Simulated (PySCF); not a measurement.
SiNH5: geometry relaxation

SiNH5, computed with RKS PBE0-D4/def2-TZVP, density fitting (PySCF 2.14.0).

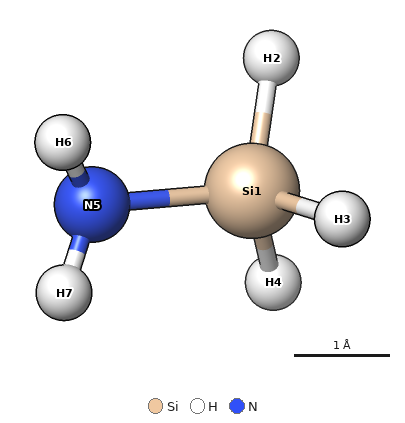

Fig. 1: The structure as given in the input (ball-and-stick view, seen at a tilt; atoms are numbered from 1 in the order of the input). Bond lengths as drawn: H–N 1.01 Å, H–Si 1.48 to 1.49 Å and N–Si 1.75 Å.

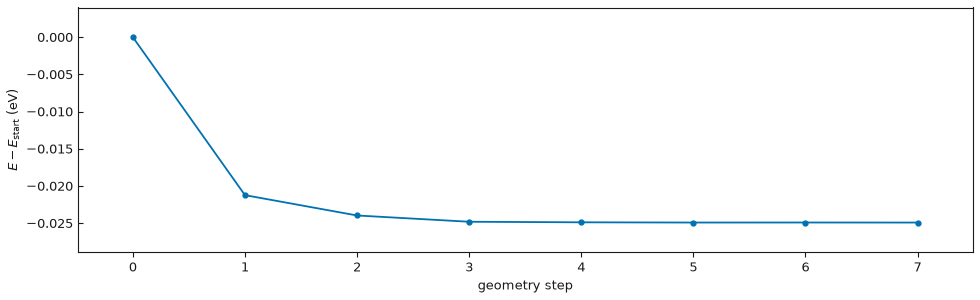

Fig. 2: Progress of the relaxation, step by step (the first geometry is step 0 here and step 1 in the log).

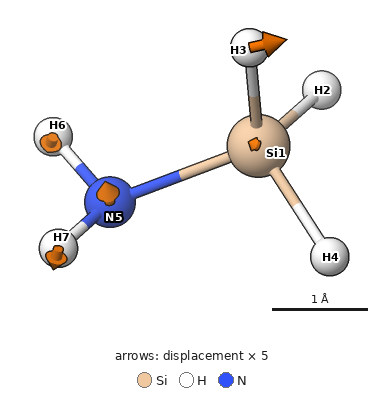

Fig. 3: The starting structure with the displacements as orange arrows, magnified 5 times (ball-and-stick view, seen at a tilt). The two geometries are laid on each other by the best rigid fit. The energy falls by 0.025 eV in 7 geometry steps. The largest force component goes from 0.69 to 0.0013 eV/Å. The largest move after the best rigid fit is that of H3, 0.084 Å. By element the largest moves are H 0.084 Å, N 0.066 Å, Si 0.027 Å. Among the contacts that change: Si1–N5 1.754 → 1.720 Å, Si1–H3 1.489 → 1.494 Å, N5–H6 1.013 → 1.007 Å, Si1–H2 1.481 → 1.486 Å. Among the angles that change: Si1–N5–H6 115.4° → 119.6°, H3–Si1–N5 113.3° → 116.0°, H6–N5–H7 108.2° → 110.6°. (Atoms are counted from 1 in the order of the input.)

These pictures come from the run below.

## Input file
```python
import json, numpy as np
from pyscf import gto, scf, dft, mp, cc
EV, BOHR = 27.211386245988, 0.529177210903
mol = gto.M(atom="""
Si -1.045743 -0.272514 -0.285482
H -0.677726 -1.193001 -1.385668
H -2.187457 -0.853609 0.472652
H -1.435983 1.060315 -0.799941
N 0.392283 -0.043914 0.693198
H 0.806922 -0.891628 1.060262
H 0.298693 0.617415 1.454066
""", basis="def2-tzvp", charge=0, spin=0, max_memory=7225, verbose=0)
def mean_field(mol, dm=None):
    mf = dft.RKS(mol, xc="pbe0").density_fit()
    mf.conv_tol = 1e-9; mf.grids.level = 4
    mf.kernel(dm0=dm)
    if not mf.converged: mf = mf.newton().run(mf.mo_coeff, mf.mo_occ)
    assert mf.converged
    return mf
def d4(mol):
    from pyscf.dispersion.dftd4 import DFTD4Dispersion
    real = gto.M(atom=[(mol.atom_pure_symbol(i), mol.atom_coord(i)) for i in range(7)], unit='B', charge=mol.charge, spin=None, basis='def2-svp', verbose=0)
    r = DFTD4Dispersion(real, xc="pbe0", atm=True).get_dispersion(grad=True); return r["energy"], r["gradient"]
def energy_and_gradient(mol, dm=None):
    mf = mean_field(mol, dm); e, g = d4(mol)
    return mf, (mf.e_tot + e) * EV, (mf.nuc_grad_method().kernel()[:7] + g) * EV / BOHR
out = {}
# rational-function steps on a BFGS-updated Hessian; the first Hessian (eV/A^2) comes from GFN2-xTB
H = np.load("h0.npy"); x = mol.atom_coords(unit="A").ravel(); dm = old = None; trust = 0.2; steps = []
for it in range(90):
    mol.set_geom_(x.reshape(-1, 3), unit="A"); mf, e, g = energy_and_gradient(mol, dm); g = g.ravel(); dm = mf.make_rdm1()
    print(f"relax step {it + 1}: E = {e:.6f} eV, largest force component {abs(g).max():.4f} eV/A", flush=True); steps.append([e, x.reshape(-1, 3).tolist(), (-g).reshape(-1, 3).tolist()])
    if abs(g).max() < 0.008: out['converged'] = True; break
    if old is not None:
        s, z = x - old[0], g - old[1]
        if s @ z > 1e-8: H = H + np.outer(z, z) / (s @ z) - np.outer(H @ s, H @ s) / (s @ H @ s)
        trust = max(0.03, trust / 2) if e > old[2] + 1e-4 else min(0.35, trust * 1.3)
    w, V = np.linalg.eigh(H); w = np.maximum(abs(w), 0.08); f = V.T @ g; M = np.diag(np.append(w, 0.0)); M[-1, :-1] = M[:-1, -1] = f
    dx = V @ (-f / (w - np.linalg.eigvalsh(M)[0])); big = np.linalg.norm(dx.reshape(-1, 3), axis=1).max(); dx *= min(1, trust / big)
    old = (x, g, e); x = x + dx
out.update(energy=e, forces=steps[-1][2], positions=steps[-1][1], steps=steps)
out['s2'] = mf.spin_square()[0]; out['nelec'] = mol.nelec
print(f"Total energy {out['energy']:.6f} eV, <S^2> {out['s2']:.4f}")
json.dump(out, open("out.json", "w"), default=float)
```

Launched with:
```bash
OMP_NUM_THREADS=4 python run.py
```

## Output
```
relax step 1: E = -9445.301164 eV, largest force component 0.6927 eV/A
relax step 2: E = -9445.322395 eV, largest force component 0.1954 eV/A
relax step 3: E = -9445.325130 eV, largest force component 0.1317 eV/A
relax step 4: E = -9445.325972 eV, largest force component 0.0268 eV/A
relax step 5: E = -9445.326048 eV, largest force component 0.0434 eV/A
relax step 6: E = -9445.326079 eV, largest force component 0.0120 eV/A
relax step 7: E = -9445.326074 eV, largest force component 0.0265 eV/A
relax step 8: E = -9445.326081 eV, largest force component 0.0013 eV/A
Total energy -9445.326081 eV, <S^2> 0.0000
```

## Trajectory as extended XYZ (Å, eV, eV/Å), 8 frames, from step=1 to step=8
```
7
Properties=species:S:1:pos:R:3:forces:R:3 step=1 energy=-9445.30116
Si   -1.0457   -0.2725   -0.2855    0.6927   0.0949   0.5251
H    -0.6777   -1.1930   -1.3857   -0.0572  -0.0336  -0.0745
H    -2.1875   -0.8536    0.4727   -0.1469  -0.0275  -0.0838
H    -1.4360    1.0603   -0.7999   -0.0745   0.0228  -0.0580
N     0.3923   -0.0439    0.6932   -0.4761  -0.1242  -0.1471
H     0.8069   -0.8916    1.0603    0.0159   0.0756  -0.0719
H     0.2987    0.6174    1.4541    0.0461  -0.0079  -0.0899
7
Properties=species:S:1:pos:R:3:forces:R:3 step=2 energy=-9445.32239
Si   -1.0347   -0.2761   -0.2581   -0.1226  -0.0117  -0.1106
H    -0.6857   -1.1926   -1.3758    0.0188   0.0125   0.0263
H    -2.2362   -0.8573    0.4228    0.0780   0.0230   0.0123
H    -1.4400    1.0512   -0.7919    0.0255  -0.0096   0.0202
N     0.3732   -0.0548    0.7108   -0.0181  -0.0563   0.1954
H     0.8428   -0.8823    1.0527   -0.0091   0.0768  -0.0565
H     0.3322    0.6354    1.4485    0.0276  -0.0347  -0.0871
7
Properties=species:S:1:pos:R:3:forces:R:3 step=3 energy=-9445.32513
Si   -1.0387   -0.2763   -0.2623   -0.0480  -0.0056  -0.0403
H    -0.6766   -1.1905   -1.3762    0.0001   0.0004   0.0034
H    -2.2361   -0.8565    0.4191    0.0072   0.0040  -0.0066
H    -1.4322    1.0551   -0.7916    0.0010  -0.0017   0.0029
N     0.3570   -0.0628    0.7214    0.0395  -0.0203   0.1317
H     0.8455   -0.8824    1.0512   -0.0121   0.0484  -0.0358
H     0.3337    0.6381    1.4476    0.0124  -0.0250  -0.0553
7
Properties=species:S:1:pos:R:3:forces:R:3 step=4 energy=-9445.32597
Si   -1.0373   -0.2742   -0.2673    0.0015  -0.0063   0.0268
H    -0.6607   -1.1848   -1.3790   -0.0003   0.0002  -0.0024
H    -2.2472   -0.8537    0.3930    0.0113   0.0072  -0.0128
H    -1.4176    1.0619   -0.7939   -0.0007   0.0009  -0.0024
N     0.3433   -0.0716    0.7410   -0.0259  -0.0079  -0.0143
H     0.8439   -0.8859    1.0595    0.0076   0.0007   0.0012
H     0.3304    0.6372    1.4567    0.0066   0.0057   0.0040
7
Properties=species:S:1:pos:R:3:forces:R:3 step=5 energy=-9445.32605
Si   -1.0398   -0.2752   -0.2645    0.0081   0.0045  -0.0078
H    -0.6619   -1.1854   -1.3764   -0.0022  -0.0009  -0.0003
H    -2.2505   -0.8536    0.3917   -0.0073  -0.0036   0.0042
H    -1.4187    1.0610   -0.7922   -0.0018  -0.0005   0.0001
N     0.3392   -0.0728    0.7431    0.0238   0.0051   0.0434
H     0.8514   -0.8822    1.0568   -0.0159   0.0181  -0.0123
H     0.3382    0.6429    1.4530   -0.0045  -0.0223  -0.0272
7
Properties=species:S:1:pos:R:3:forces:R:3 step=6 energy=-9445.32608
Si   -1.0376   -0.2739   -0.2659   -0.0006   0.0010  -0.0021
H    -0.6575   -1.1829   -1.3780    0.0006   0.0002   0.0010
H    -2.2502   -0.8535    0.3868   -0.0005  -0.0004   0.0005
H    -1.4160    1.0627   -0.7931   -0.0001  -0.0001   0.0004
N     0.3385   -0.0725    0.7463    0.0022  -0.0120  -0.0075
H     0.8491   -0.8826    1.0591   -0.0017   0.0034  -0.0007
H     0.3335    0.6407    1.4572    0.0003   0.0083   0.0084
7
Properties=species:S:1:pos:R:3:forces:R:3 step=7 energy=-9445.32607
Si   -1.0372   -0.2733   -0.2659   -0.0008  -0.0017   0.0012
H    -0.6581   -1.1839   -1.3769   -0.0005  -0.0002  -0.0007
H    -2.2506   -0.8510    0.3875    0.0012   0.0006  -0.0006
H    -1.4143    1.0632   -0.7942    0.0013   0.0001   0.0004
N     0.3393   -0.0730    0.7461   -0.0124   0.0265   0.0013
H     0.8470   -0.8831    1.0616    0.0108  -0.0157   0.0066
H     0.3356    0.6427    1.4553    0.0006  -0.0092  -0.0081
7
Properties=species:S:1:pos:R:3:forces:R:3 step=8 energy=-9445.32608
Si   -1.0373   -0.2733   -0.2656   -0.0001  -0.0001   0.0006
H    -0.6575   -1.1832   -1.3771    0.0000   0.0001  -0.0002
H    -2.2498   -0.8525    0.3878    0.0003   0.0001  -0.0001
H    -1.4158    1.0631   -0.7932    0.0000   0.0001  -0.0003
N     0.3392   -0.0717    0.7460    0.0007  -0.0002   0.0013
H     0.8493   -0.8816    1.0599   -0.0006   0.0009  -0.0005
H     0.3347    0.6426    1.4563   -0.0001  -0.0005  -0.0008
```

## Summary

```csv
quantity,value
outcome,converged
total energy,−9445.3261 eV
largest force (length of the vector) at the end,0.002 eV/Å
hardware,"4 threads of Arm Neoverse V2, 23 GiB of memory available, shared host"
wall time,26 s (CPU time 85 s)
peak memory,0.94 GiB
```
